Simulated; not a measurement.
# Single-point calculation of Nb

- system: Nb (Im-3m, 2 atoms in the cell)
- method: DFT, PBEsol, PAW with the program's default frozen-core files, scalar-relativistic, no spin polarisation

It belongs to a series of runs on one base structure; here: bulk in the slab's orientation, PAW files. Figures and captions count atoms from 1; the log counts them from 0 in places.

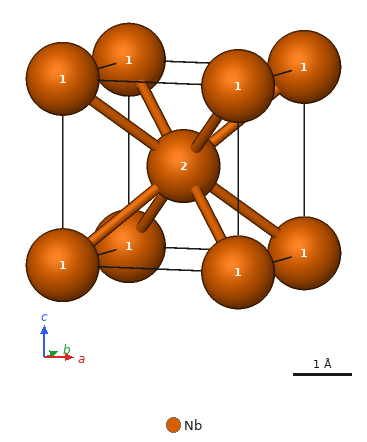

The input geometry (ball-and-stick view of the cell of the calculation, seen at an oblique angle; atoms are numbered from 1 in the order of the input). An atom can appear more than once, as a periodic image. Near neighbours in the periodic cell (some may lie outside the picture): Nb has 8 Nb at 2.83 Å.

**Input file**
```yaml
crystal:
  lattice:
    - [3.2722439174, 0.0, 0.0]
    - [0.0, 3.2722439174, 0.0]
    - [0.0, 0.0, 3.2722439174]
  atoms:
    - { symbol: Nb, position: [0.0, 0.0, 0.0] }
    - { symbol: Nb, position: [0.5, 0.5, 0.5] }
kpoints:
  mp_grid: { grid: [10, 10, 10] }
scf:
  occupations: { method: fermi_dirac, width: 0.05 }
hamiltonian:
  xc: pbesol
  pseudopotentials: { kind: paw }
output:
  forces: true
  stress: true
  eigenvalues: true
  write_density: true
  write_potential: true
  elf: true
  volumetric_format: npy
```

Command:
```bash
dft run input.yaml --threads 1 --pin off --max-ram 3584MiB --backend cpu --events-out ev --progress --plain --runs-dir out
```

**The program's output**
```
Engine: dft, aarch64-unknown-linux-gnu
Pseudopotentials: kind: paw
Pseudopotential: Nb, paw, valence charge 13, recommended cutoff 420 eV (normal), Nb.paw
Functional definition: PBEsol
  exchange = pbesol_x
  correlation = pbesol_c
Crystal: 2 atoms, lattice volume = 35.038 Å³
Basis set: ecut = 420 eV, 691 PW (Γ), exchange–correlation on 48×48×48 points (8 copies of the dense FFT grid, shifted against one another)
Bands: 17, of which v1, the nominal top of the filled ones, is band 13 counted from 1 (12 counted from 0)
Symmetry: 96 space group operations
Space group: Im-3m (ITA 229), of the structure as read, at distance tolerance 3.3e-5 Å
k-points: 56 of 1000
Non-local potential: Nb, projectors of the file, l = 0: 3, l = 1: 2, l = 2: 2, l = 3: 1
PAW form: soft (Blöchl's): semilocal exchange-correlation on the pseudo side does not see the compensation charge
PAW frozen core: Nb, regenerated for the run's functional, and the local potential with it (the file was generated under x = pbe(κ = 0.804, μ = 0.2195149727645171), c = pbe(β = 0.06672455060314922))
PAW one-centre angular grid: Nb, 590 points (default); XC on 64 Gauss nodes
Initial density: superposition of atomic densities (neutral atoms: chi_scale 0, normalization atom), corrected by the library's trained network
Initial wavefunctions: pseudopotential atomic-orbital guess
Functional: x = pbesol(κ = 0.804, μ = 0.12345679012345678), c = pbesol(β = 0.046)
SCF iter   1: F=—  HF=-8990.920310 eV  |F-HF|=—  |Δ(HF+E_count)|=         —  Δρ=6.15e-3  dr2=1.08e-2  ethr=1.77e-3  ⟨swp⟩=5.1  Hψ=4203  notcnv=0
preconditioner: auto → none  [metal: Δε(μ)=0.051 eV  Ē_g=4.336 eV  σ=0.050 eV  W_gap=0.25  n_scr=6 (ndim 8)  ℏωp=19.8 eV  f_vac=0.000  D(μ)=2.88/eV (n_scr^D=32)  sad-step TF]
SCF iter   2: F=—  HF=-8990.917517 eV  |F-HF|=—  |Δ(HF+E_count)|=   2.79e-3  Δρ=3.38e-3  dr2=3.23e-3  ethr=4.16e-5  ⟨swp⟩=1.6  Hψ=1558  notcnv=0
SCF iter   3: F=—  HF=-8990.916434 eV  |F-HF|=—  |Δ(HF+E_count)|=   1.08e-3  Δρ=2.94e-4  dr2=3.12e-5  ethr=1.24e-5  ⟨swp⟩=2.2  Hψ=1268  notcnv=0
SCF iter   4: F=—  HF=-8990.916417 eV  |F-HF|=—  |Δ(HF+E_count)|=   1.76e-5  Δρ=5.52e-5  dr2=4.17e-7  ethr=1.20e-7  ⟨swp⟩=2.1  Hψ=1610  notcnv=0
iter 5 did not close the SCF: its close was put off for the readings that it lacked (scf_convergence_deferred on its scf_iter line)
SCF iter   5: F=-8990.916417 eV  HF=-8990.916417 eV  |F-HF|=2.37e-8  |Δ(HF+E_count)|=   1.26e-7  Δρ=1.13e-5  dr2=3.32e-8  ethr=1.60e-9  ⟨swp⟩=2.3  Hψ=1448  notcnv=0
SCF iter   6: F=-8990.916417 eV  HF=-8990.916417 eV  |F-HF|=2.76e-10  |Δ(HF+E_count)|=   1.20e-8  Δρ=1.13e-6  dr2=3.32e-10  ethr=1.28e-10  ⟨swp⟩=4.8  Hψ=5032  notcnv=0
SCF 1 converged in 6 iterations: F = -8990.916417 eV  dr2 = 3.32e-10
  greatest PAW one-centre occupation: 0.998 electrons in one spin orbital (limit 2), on the Nb atom at site 1 (counted from 0), in its partial waves of l = 0
SCF converged after 6 iterations
Free energy (F): -8990.916417 eV
Harris-Foulkes:  -8990.916417 eV  (|F-HF|=2.76e-10)
Internal energy: -8990.892060 eV  (E = F + TS)
E sigma→0 (E₀):  -8990.904238 eV
Entropy (-TS):   -0.024357 eV (-12.179 meV/atom)
Fermi energy:    18.209896 eV
--- Per-component energies (eV) ---
  E_band       = -121.766390
  E_kinetic    = 792.222148
  E_local      = -1356.922265  (includes V_loc(G=0)·N_el)
  E_nonlocal   = 243.682595
  E_hartree    = 421.721893
  E_xc         = -349.714208
  E_vxc        = -426.014699  (∫ρ·V_xc dr)
  E_paw        = -6035.792559  (= ΣΔE_a)
  E_vpaw       = -218.177271  (= ΣTr[D̂ρ^β])
  E_aug_tail   = 0.000012  (compensation charges beyond the density's cutoff)
  E_ewald      = -2706.467093
  E_core_change = 0.377418  (= ΣΔE_core)
  E_smearing   = -0.024357  (= −TS)
  E_closure    = -0.000000  (closes the sum)
  Σ components = -8990.916417   (vs F -8990.916417, Δ=0.00e0)
--- Forces (eV/Å), atoms counted from 1 ---
  atom   1  Nb     0.00000000     0.00000000    -0.00000000
  atom   2  Nb     0.00000000    -0.00000000    -0.00000000
  max |Σ_I F_I| component: 3.82e-29 eV/Å
--- Stress (GPa, compression-positive) ---
       -0.180212       0.000000      -0.000000
        0.000000      -0.180212       0.000000
        0.000000       0.000000      -0.180212
  P = ⅓ Tr σ = -0.1802 GPa (-1.802 kbar)
--- Band table (eV; the first three rows and the last of 56) ---
  k-point 0: bands = ["-35.9878", "-35.5160", "-12.2739", "-12.2739", "-12.2739", "-11.2565", "-11.2565", "-11.2565", "12.2324", "14.3153", "14.3153", "18.5731", "18.5731", "18.5731", "21.5757", "21.5757", "24.0506"]
  k-point 1: bands = ["-35.9746", "-35.5257", "-12.2771", "-12.2483", "-12.2483", "-11.3120", "-11.2805", "-11.2805", "12.4464", "14.4292", "14.5027", "18.5496", "18.5496", "18.6691", "21.2434", "21.6875", "23.2970"]
  k-point 2: bands = ["-35.9366", "-35.5543", "-12.2784", "-12.1744", "-12.1744", "-11.4629", "-11.3505", "-11.3505", "13.0525", "14.7686", "15.0035", "18.5169", "18.5169", "18.9540", "20.3891", "21.9994", "22.0182"]
  k-point 55: bands = ["-35.6869", "-35.6869", "-12.0189", "-12.0189", "-12.0189", "-12.0189", "-12.0189", "-12.0189", "17.1108", "17.1108", "17.1108", "17.1108", "17.1108", "17.1108", "22.4794", "22.4794", "22.4794"]
```

**File rho_z.tsv**
```
# z_ang	rho[e/angstrom^3]
# format = dft-planar-average/11
# lattice	3.272243917	0.000000000	0.000000000
# lattice	0.000000000	3.272243917	0.000000000
# lattice	0.000000000	0.000000000	3.272243917
# sites	2
# site	41	0.000000000	0.000000000	0.000000000
# site	41	1.636121959	1.636121959	1.636121959
0.000000	9.779524e-1
0.136343	9.587317e-1
0.272687	8.911953e-1
0.409030	7.688586e-1
0.545374	6.198927e-1
0.681717	4.985759e-1
0.818061	4.522043e-1
0.954404	4.985759e-1
1.090748	6.198927e-1
1.227091	7.688586e-1
1.363435	8.911953e-1
1.499778	9.587317e-1
1.636122	9.779524e-1
1.772465	9.587317e-1
1.908809	8.911953e-1
2.045152	7.688586e-1
2.181496	6.198927e-1
2.317839	4.985759e-1
2.454183	4.522043e-1
2.590526	4.985759e-1
2.726870	6.198927e-1
2.863213	7.688586e-1
2.999557	8.911953e-1
3.135900	9.587317e-1
```

**File v_z.tsv**
```
# z_ang	v_es[eV]	v_tot[eV]
# format = dft-planar-average/11
# xc	pbesol
# density_cutoff_ev	1680
# datasets	Nb=:simpson_from_first_knot:soft:shift=-741135
# lattice	3.272243917	0.000000000	0.000000000
# lattice	0.000000000	3.272243917	0.000000000
# lattice	0.000000000	0.000000000	3.272243917
# sites	2
# site	41	0.000000000	0.000000000	0.000000000
# site	41	1.636121959	1.636121959	1.636121959
0.000000	3.311590e0	-1.007606e1
0.136343	3.771353e0	-9.552992e0
0.272687	5.053215e0	-8.074541e0
0.409030	6.888019e0	-5.902191e0
0.545374	8.876053e0	-3.489775e0
0.681717	1.045943e1	-1.557879e0
0.818061	1.106717e1	-8.217442e-1
0.954404	1.045943e1	-1.557879e0
1.090748	8.876053e0	-3.489775e0
1.227091	6.888019e0	-5.902191e0
1.363435	5.053215e0	-8.074541e0
1.499778	3.771353e0	-9.552992e0
1.636122	3.311590e0	-1.007606e1
1.772465	3.771353e0	-9.552992e0
1.908809	5.053215e0	-8.074541e0
2.045152	6.888019e0	-5.902191e0
2.181496	8.876053e0	-3.489775e0
2.317839	1.045943e1	-1.557879e0
2.454183	1.106717e1	-8.217442e-1
2.590526	1.045943e1	-1.557879e0
2.726870	8.876053e0	-3.489775e0
2.863213	6.888019e0	-5.902191e0
2.999557	5.053215e0	-8.074541e0
3.135900	3.771353e0	-9.552992e0
```

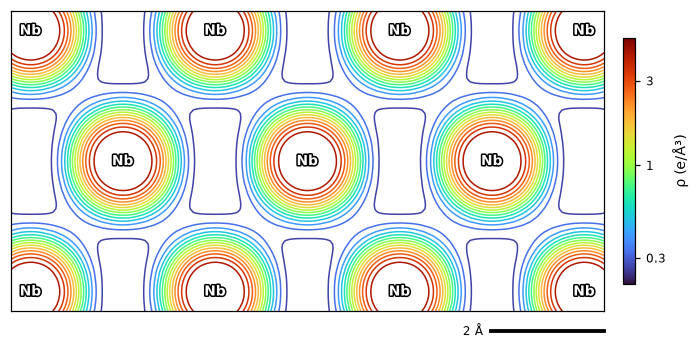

Valence electron density on the (101̄) plane of the conventional cell. The section cuts through Nb sites. Nb–Nb (2.83 Å): ρ at the midpoint is about 0.3 e/Å³. Away from the nuclei the density in this plane falls to 0.21 e/Å³ at its lowest. Core electrons are frozen (PAW), so the fields are smoothed inside the atomic spheres.

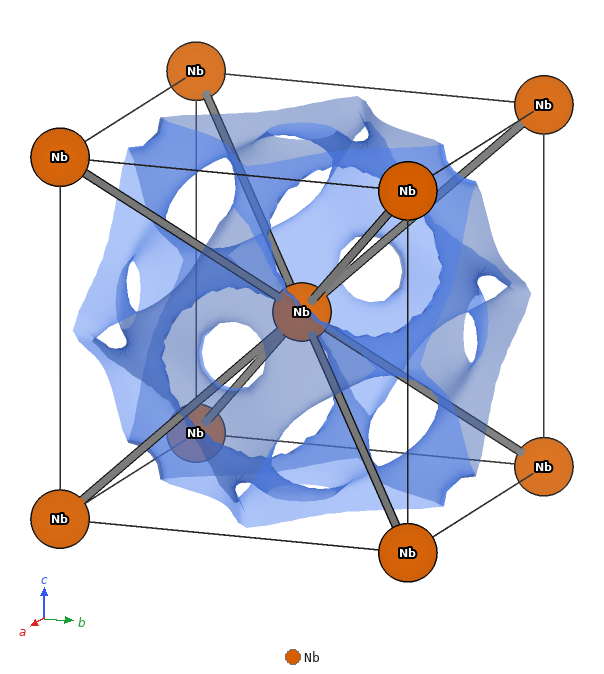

Isosurface of the ELF at 0.4 (blue), seen slightly off an axis. Only the valence region is drawn (cores and ρ < 0.01 e/Å³ removed). Sticks mark near contacts. The outline is the cell set on symmetry axes. Values along the shortest contacts: Nb–Nb (2.83 Å): the ELF is about 0.25 at the midpoint; no shared electron pair.

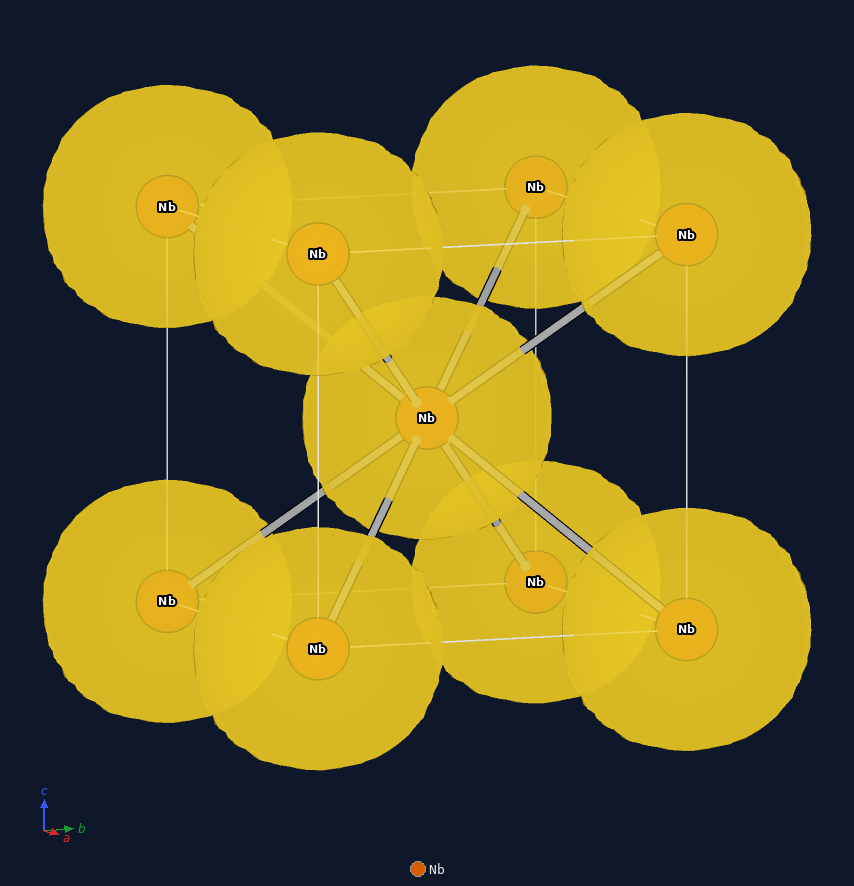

Isosurface of the valence charge density (pseudo) at 0.6 e/Å³ (yellow), seen slightly off an axis. Sticks mark near contacts. The outline is the cell set on symmetry axes. At this value the density breaks into separate islands; it holds about 70 % of the electrons treated as valence (semicore included). It is pinched off along the Nb–Nb (2.83 Å) contacts. On the grid the lowest density along these lines, outside the cores, is 0.3 e/Å³ (Nb–Nb, 2.83 Å).

**Summary**

- outcome: converged
- space group (tolerance 0.01 Å): Im-3m (229)
- electrons treated: 26
- free energy: −8990.9164 eV
- Fermi energy: 18.210 eV
- pressure: −0.18 GPa
- largest force (length of the vector): under 0.001 eV/Å
- hardware: 1 thread of Arm Neoverse V1, 24 GiB of memory available, shared host
- wall time: 2.4 s
- peak memory: 0.3 GiB
